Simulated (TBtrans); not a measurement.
# 17 atomic layers of InAs(001), As-terminated, between Mo(100) leads: one junction, two ways to compute it

The conductance of 17 atomic layers of InAs(001), As-terminated, between Mo(100) leads, counted for one cell of the surface net, at zero bias, for electrons of each energy, on one geometry (PBE, SIESTA), by DZP basis; SZP basis. SZ, SZP and DZP are atomic-orbital bases of growing size. To fit on one net, parts of the stack are strained in the plane by up to 2.1 %. Spin–orbit coupling is left out. Both spins are treated alike.

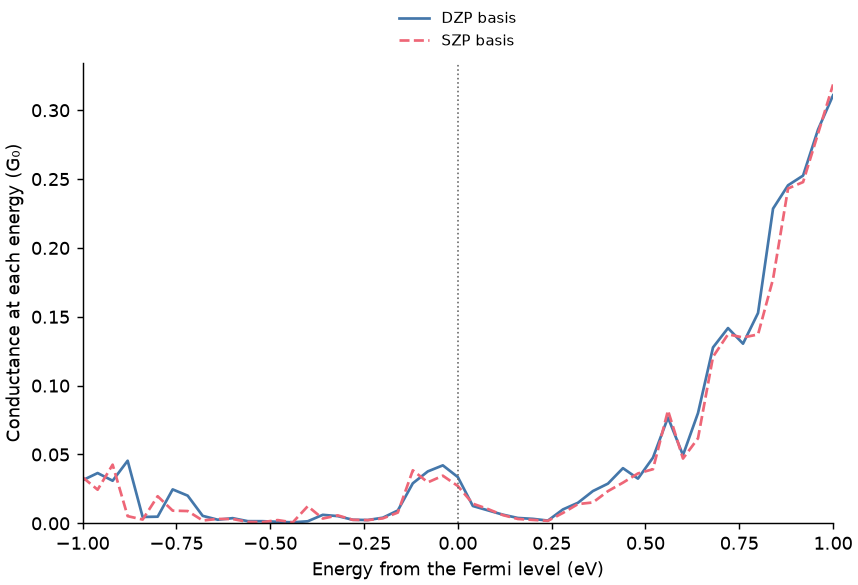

| run | conductance at the Fermi level (G₀ = 2e²/h) |
| --- | --- |
| DZP basis | 0.0336 |
| SZP basis | 0.0271 |

At the Fermi level the conductances lie within 25 % of each other. The largest difference from the first one anywhere in the window is 0.051 G₀. Peaks and dips narrower than the step between energies can be missed or misdrawn. PBE makes the gap of a semiconductor too small, which as a rule lets too much through.

Wall times in the study that this comes from, which may hold more runs than are used here (TBtrans, transmission, PBE, In8Mo26As9, 43 atoms, k-mesh 6×6×2, transverse mesh 12×12), all on 4 MPI ranks of Arm Neoverse V2, shared host:

| basis | wall time |
| --- | --- |
| DZP | 5.9 min |
| SZP | 2 min |

Each time is that of one step. Some steps read the files of earlier runs, which need not all be listed here.
